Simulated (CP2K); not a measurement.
# C2H3BO (SMILES BC=C=O): HF-D4/Ahlrichs-pTZV (lebedev grid 194, ngrids 5, radial grid 100)

What is the energy change on altering one bond length of C2H3BO at HF-D4/Ahlrichs-pTZV (lebedev grid 194, ngrids 5, radial grid 100)? 

The results are computed with CP2K 2026.2.

1 further run of the same task is left out (set aside as unsound or not needed).

## 1. The structure to begin with

C2H3BO has 7 atoms, charge 0, and is taken as a singlet. As SMILES, `BC=C=O`. The shape is that of a GFN2-xTB optimisation.

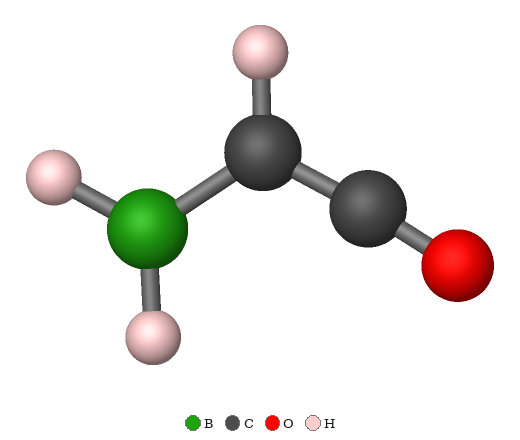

Viewed from a chosen angle; boron green, carbon dark grey, oxygen red, hydrogen pink.

## 2. Energy and one-electron properties at HF-D4/Ahlrichs-pTZV (lebedev grid 194, ngrids 5, radial grid 100)

File run.inp:

```
&force_eval
  method Quickstep
  &dft
    basis_set_file_name EMSL_BASIS_SETS
    potential_file_name POTENTIAL
    charge 0
    multiplicity 1
    # Quickstep
    &qs
      method GAPW
      eps_default 1.0E-10
    &end
    &mgrid
      cutoff 250
      rel_cutoff 40
      ngrids 5
    &end
    # no periodic images
    &poisson
      periodic NONE
      poisson_solver WAVELET
    &end
    &scf
      scf_guess ATOMIC
      eps_scf 1.0E-07
      max_scf 150
      added_mos 10
      &diagonalization
        algorithm STANDARD
      &end
      &mixing
        method DIRECT_P_MIXING
        alpha 0.4
      &end
    &end
    # exchange and correlation
    &xc
      &xc_functional NONE
      &end
      # exact exchange
      &hf
        fraction 1
        &screening
          eps_schwarz 1.0E-09
          screen_on_initial_p F
        &end
        &interaction_potential
          potential_type COULOMB
        &end
        &memory
          max_memory 1050
        &end
      &end
      &vdw_potential
        potential_type PAIR_POTENTIAL
        &pair_potential
          type DFTD4
          reference_functional HF
        &end
      &end
    &end
    &localize
      method CRAZY
      operator BERRY
      eps_localization 1.0E-5
      &print
        &wannier_centers
          ions+centers T
          filename =centres.xyz
        &end
        &wannier_spreads
          filename =spreads.txt
        &end
      &end
    &end
    # extra output
    &print
      &moments
        periodic F
        reference COM
        max_moment 2
      &end
      &mo ON
        energies T
        occupation_numbers T
        ndigits 6
        &each
          qs_scf 0
        &end
        add_last NUMERIC
      &end
      &lowdin ON
      &end
      &hirshfeld OFF
      &end
      &mo_molden ON
        ndigits 8
      &end
      &overlap_condition ON
      &end
    &end
  &end
  # atoms, cell and kinds
  &subsys
    &cell
      abc [angstrom] 10.7 10.7 10.7
      periodic NONE
    &end
    &coord
      B     -0.673800     0.836450    -0.190680
      C      0.492120    -0.130390    -0.301150
      C      0.573740    -1.123790     0.536690
      O      0.575310    -1.978240     1.315520
      H     -0.739760     1.721510    -0.949200
      H     -1.483850     0.691990     0.639700
      H      1.256240    -0.017530    -1.050870
    &end
    &topology
      &center_coordinates
      &end
    &end
    &kind B
      basis_set Ahlrichs-pTZV
      potential ALL
      lebedev_grid 194
      radial_grid 100
    &end
    &kind C
      basis_set Ahlrichs-pTZV
      potential ALL
      lebedev_grid 194
      radial_grid 100
    &end
    &kind O
      basis_set Ahlrichs-pTZV
      potential ALL
      lebedev_grid 194
      radial_grid 100
    &end
    &kind H
      basis_set Ahlrichs-pTZV
      potential ALL
      lebedev_grid 194
      radial_grid 100
    &end
  &end
  # extra output
  &print
    &forces ON
    &end
  &end
&end
&global
  project_name run
  run_type ENERGY_FORCE
  print_level MEDIUM
&end
```

Command:

```sh
OMP_NUM_THREADS=1 cp2k.psmp -i run.inp -o run.out
```

The program printed:

```text
CP2K| version string:                                       CP2K version 2026.2
 CP2K| Input file name                                                   run.inp

 GLOBAL| Basis set file name                                     EMSL_BASIS_SETS
 GLOBAL| Potential file name                                           POTENTIAL
 GLOBAL| Coordinate file name                                      __STD_INPUT__
 GLOBAL| Method name                                                        CP2K
 GLOBAL| Project name                                                        run
 GLOBAL| Run type                                                   ENERGY_FORCE
 GLOBAL| FFT library                                                       FFTW3
 GLOBAL| Diagonalization library                                       ScaLAPACK
 GLOBAL| Global print level                                               MEDIUM
 GLOBAL| Total number of message passing processes                             1
 GLOBAL| Number of threads for this process                                    1
 GLOBAL| CPU model name                                                  UNKNOWN

 CELL| Volume [angstrom^3]:                                          1225.043000
 CELL| Vector a [angstrom]:      10.700     0.000     0.000   |a| =    10.700000
 CELL| Vector b [angstrom]:       0.000    10.700     0.000   |b| =    10.700000
 CELL| Vector c [angstrom]:       0.000     0.000    10.700   |c| =    10.700000
 CELL| Angle (b,c), alpha [degree]:                                    90.000000
 CELL| Angle (a,c), beta  [degree]:                                    90.000000
 CELL| Angle (a,b), gamma [degree]:                                    90.000000
 CELL| Numerically orthorhombic:                                             YES
 CELL| Periodicity                                                          NONE

 GENERATE|  Preliminary Number of Bonds generated:                             0
 GENERATE|  Achieved consistency in connectivity generation.

 DFT| Spin restricted Kohn-Sham (RKS) calculation                            RKS
 DFT| Multiplicity                                                             1
 DFT| Number of spin states                                                    1
 DFT| Charge                                                                   0
 DFT| Self-interaction correction (SIC)                                       NO
 DFT| Cutoffs: density                                              1.000000E-10
 DFT|          gradient                                             1.000000E-10
 DFT|          tau                                                  1.000000E-10
 DFT|          cutoff_smoothing_range                               0.000000E+00
 DFT| XC density smoothing                                                  NONE
 DFT| XC derivatives                                                          PW

 FUNCTIONAL| NO EXCHANGE-CORRELATION FUNCTIONAL USED.

 vdW POTENTIAL|                                                   Pair Potential
 vdW POTENTIAL|          DFT-D4(Version 4.0)
 vdW POTENTIAL|          see
 vdW POTENTIAL|          E. Caldeweyher et al, PCCP 22: 8499 (2020)
 vdW POTENTIAL|          E. Caldeweyher et al, JCP 150: 154122 (2019)
 vdW POTENTIAL|          E. Caldeweyher et al, JCP 147: 034112 (2017)

 QS| Method:                                                                GAPW
 QS| Density plane wave grid type                        NON-SPHERICAL FULLSPACE
 QS| Number of grid levels:                                                    5
 QS| Density cutoff [a.u.]:                                                125.0
 QS| Multi grid cutoff [a.u.]: 1) grid level                               125.0
 QS|                           2) grid level                                41.7
 QS|                           3) grid level                                13.9
 QS|                           4) grid level                                 4.6
 QS|                           5) grid level                                 1.5
 QS| Grid level progression factor:                                          3.0
 QS| Relative density cutoff [a.u.]:                                        20.0
 QS| Interaction thresholds: eps_pgf_orb:                                1.0E-05
 QS|                         eps_filter_matrix:                          0.0E+00
 QS|                         eps_core_charge:                            1.0E-12
 QS|                         eps_rho_gspace:                             1.0E-10
 QS|                         eps_rho_rspace:                             1.0E-10
 QS|                         eps_gvg_rspace:                             1.0E-05
 QS|                         eps_ppl:                                    1.0E-02
 QS|                         eps_ppnl:                                   1.0E-07
 QS| GAPW|      One center basis from orbital basis primitives
 QS| GAPW|                   eps_fit:                                    1.0E-04
 QS| GAPW|                   eps_iso:                                    1.0E-12
 QS| GAPW|                   eps_svd:                                    1.0E-08
 QS| GAPW|                   eps_cpc:                                    1.0E-10
 QS| GAPW|   atom-r-grid: quadrature:                                     GC_LOG
 QS| GAPW|      atom-s-grid:  max l :                                          4
 QS| GAPW|      max_l_rho0 :                                                   2

 ATOMIC KIND INFORMATION

  1. Atomic kind: B                                     Number of atoms:       1

     Orbital Basis Set                                             Ahlrichs-pTZV

[... 224 lines left out ...]
  Step     Update method      Time    Convergence         Total energy    Change
[... 24 lines left out ...]
  *** SCF run converged in    21 steps ***
[... 10 lines left out ...]
  Core Hamiltonian energy:                                    -26.35525500609821
  Hartree energy:                                              51.78176366940189
  Exchange-correlation energy:                                  0.00000000000000
  Hartree-Fock Exchange energy:                               -23.55177850925468
  Dispersion energy:                                           -0.01435982571620
[... 4 lines left out ...]
  Total energy:                                              -177.07474761181882
[... 9 lines left out ...]
 MO| Sum:                                                              28.000000
 MO| E(Fermi):           -0.386979 a.u.        -10.530232 eV
 MO| Band gap:            0.458194 a.u.         12.468080 eV

 !-----------------------------------------------------------------------------!
                     Mulliken Population Analysis

 #  Atom  Element  Kind  Atomic population                           Net charge
       1     B        1          4.797193                              0.202807
       2     C        2          6.534167                             -0.534167
       3     C        2          5.426432                              0.573568
       4     O        3          8.310084                             -0.310084
       5     H        4          1.055034                             -0.055034
       6     H        4          1.058092                             -0.058092
       7     H        4          0.818997                              0.181003
 # Total charge                             28.000000                 -0.000000

 !-----------------------------------------------------------------------------!

 LOWDIN POPULATION ANALYSIS

 #  Atom  Element  Kind  Atomic population                           Net charge
       1     B        1          4.940125                              0.059875
       2     C        2          6.352047                             -0.352047
       3     C        2          5.636808                              0.363192
       4     O        3          8.148200                             -0.148200
       5     H        4          1.016560                             -0.016560
       6     H        4          1.015660                             -0.015660
       7     H        4          0.890599                              0.109401
 # Total charge                             28.000000                 -0.000000

 ELECTRIC/MAGNETIC MOMENTS
  Reference Point [Bohr]             10.80745435      9.11550744     10.57732824
  Charges
    Electronic=    -28.00000000    Core=    28.00000000    Total=     0.00000000
  Dipoles are based on the traditional operator.
  Dipole moment [Debye]
    X=  0.7092013E+00 Y=  0.3836418E+00 Z= -0.9496901E+00  Total=      1.2458165
  Quadrupole moment [Debye*Angstrom]
                XX= -0.23820328E+02         XY=  0.83626638E+00         XZ= -0.11953275E+01
                YY= -0.27230424E+02         YZ=  0.19311254E+01         ZZ= -0.25104923E+02

 LOCALIZE| The spread relative to a set of orbitals is computed
 LOCALIZE| Orbitals to be localized: All orbitals
 LOCALIZE| If fractional occupation, fully occupied MOs are those
           within occupation tolerance of       0.00000001
 LOCALIZE| Spread defined by the Berry phase operator
 LOCALIZE| Optimal unitary transformation generated by Crazy angle algorithm
 LOCALIZE| maximum angle:       0.20000000
 LOCALIZE| scaling:       1.00000000
 LOCALIZE| use diag:F

 LOCALIZATION| Spin    1 The first     14 occupied orbitals are localized,
               with energies from   -20.648474 to    -0.386979 [a.u.].

 LOCALIZATION| Computing localization properties for OCCUPIED ORBITALS. Spin:  1
    Spread Functional     sum_in -w_i ln(|z_in|^2)    sum_in w_i(1-|z_in|^2)
                          sum_in w_i(1-|z_in|^2)/n
    Initial Spread (Berry) :                79.0753723902       66.6400327749
                                             4.7600023411
 CRAZY|   Iter            value        gradient   Max. eval       limit
 CRAZY|      1 1090.99102818012      0.1333E+03  0.1354E+01  0.2000E+00
 CRAZY|      2 1016.20578366614      0.7706E+02  0.7313E+00  0.2000E+00
 CRAZY|      3 983.782212761049      0.4806E+02  0.4933E+00  0.2000E+00
[... 210 lines of this table left out ...]
 CRAZY|    214 976.287582864464      0.9751E-05  0.3783E-06  0.2000E+00
    Localization  for spin   1 converged in    214 iterations
    Spread Functional     sum_in -w_i ln(|z_in|^2)    sum_in w_i(1-|z_in|^2)
                          sum_in w_i(1-|z_in|^2)/n
    Total Spread (Berry) :                  25.8120267865       24.7296533678
                                             1.7664038120

 ENERGY| Total FORCE_EVAL ( QS ) energy [hartree]           -177.074747611818253

 FORCES| Atomic forces [hartree/bohr]
 FORCES|   Atom     x               y               z               |f|
 FORCES|      1  6.16497797E-03 -7.22914114E-03  1.38985930E-03   9.60203853E-03
 FORCES|      2  3.65821292E-03  1.33470496E-02 -1.51330996E-02   2.05069978E-02
 FORCES|      3 -4.28891604E-03 -5.60031901E-02  5.49430222E-02   7.85715457E-02
[... 4 lines of this table left out ...]
 FORCES| Sum     8.97757789E-08  5.27510852E-06 -8.48211496E-05
 FORCES| Total atomic force                                       8.49850707E-05

 MEMORY| Estimated peak process memory [MiB]                                 571

 -------------------------------------------------------------------------------
 ----                             MULTIGRID INFO                            ----
 -------------------------------------------------------------------------------
 count for grid        1:          15280          cutoff [a.u.]          125.00
 count for grid        2:           2747          cutoff [a.u.]           41.67
 count for grid        3:           1400          cutoff [a.u.]           13.89
 count for grid        4:            237          cutoff [a.u.]            4.63
 count for grid        5:             10          cutoff [a.u.]            1.54
 total gridlevel count  :          19674

 -------------------------------------------------------------------------------
 -                                                                             -
 -                                T I M I N G                                  -
 -                                                                             -
 -------------------------------------------------------------------------------
 SUBROUTINE                       CALLS  ASD         SELF TIME        TOTAL TIME
                                MAXIMUM       AVERAGE  MAXIMUM  AVERAGE  MAXIMUM
 CP2K                                 1  1.0    0.017    0.017   25.471   25.471
 qs_forces                            1  2.0    0.000    0.000   24.929   24.929
 rebuild_ks_matrix                   22  6.9    0.000    0.000   22.871   22.871
 qs_ks_build_kohn_sham_matrix        22  7.9    0.004    0.004   22.871   22.871
 qs_energies                          1  3.0    0.001    0.001   17.399   17.399
 scf_env_do_scf                       1  4.0    0.000    0.000   17.082   17.082
 scf_env_do_scf_inner_loop           21  5.0    0.002    0.002   17.081   17.081
 hfx_ks_matrix                       22  8.9    0.001    0.001   15.542   15.542
 qs_ks_update_qs_env                 21  6.0    0.000    0.000   15.351   15.351
 integrate_four_center               22  9.9    0.004    0.004    8.550    8.550
 qs_ks_update_qs_env_forces           1  3.0    0.000    0.000    7.521    7.521
 derivatives_four_center              1  7.0    0.000    0.000    6.990    6.990
 derivatives_four_center_main         1  8.0    0.000    0.000    6.990    6.990
 derivatives_four_center_bin          1  9.0    6.990    6.990    6.990    6.990
 integrate_four_center_main          22 10.9    0.002    0.002    6.224    6.224
 -------------------------------------------------------------------------------

 -------------------------------------------------------------------------------
```

It also wrote centres.xyz:

```text
21
 Particles+Wannier centers. Iteration:1_0
  B         4.7900050000        6.3148150000        5.0269950000
  C         5.9559250000        5.3479750000        4.9165250000
  C         6.0375450000        4.3545750000        5.7543650000
  O         6.0391150000        3.5001250000        6.5331950000
  H         4.7240450000        7.1998750000        4.2684750000
  H         3.9799550000        6.1703550000        5.8573750000
  H         6.7200450000        5.4608350000        4.1668050000
  X        -4.5788194171        5.1452072874       -5.2369946499
  X        -4.7439712282        5.3477933661        4.9166057345
  X        -5.2163219568       -4.9893133210        4.9838386697
  X        -4.6624546184        4.3544509579       -4.9455246069
  X         4.7900861202       -4.3852775932        5.0270051781
  X        -4.2353889694       -5.3031786671        4.4409269543
  X        -4.7836162417        3.9226713426       -4.2312914722
  X         4.1702766980       -4.4996474188       -5.0346885086
  X        -4.9055055746        4.7837214809        5.0696371334
  X        -4.3940123868        3.7277405031       -4.4650411642
  X        -4.6608666069        3.5004450120       -4.1670670303
  X        -4.8278553761        3.5407098814       -4.4842218530
  X         4.7409312567       -3.7091179526        4.4471613297
  X        -4.6330551043        3.3132076036       -3.9497366806
```

Run time: 26 s. Hardware: 1 thread of Arm Neoverse V2, shared host; peak memory 0.59 GiB.

Atomic charges (e):

| atom | Mulliken | Löwdin |
| --- | --- | --- |
| B1 | +0.203 | +0.060 |
| C2 | -0.534 | -0.352 |
| C3 | +0.574 | +0.363 |
| O4 | -0.310 | -0.148 |
| H5 | -0.055 | -0.017 |
| H6 | -0.058 | -0.016 |
| H7 | +0.181 | +0.109 |

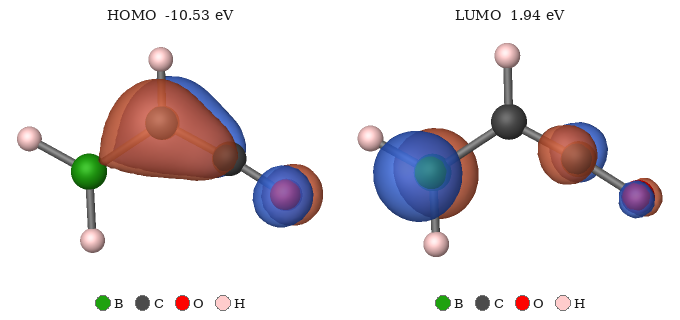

Frontier orbitals of this run, surfaces at ±0.2 Å^-3/2.

[end of part 1 of 2]
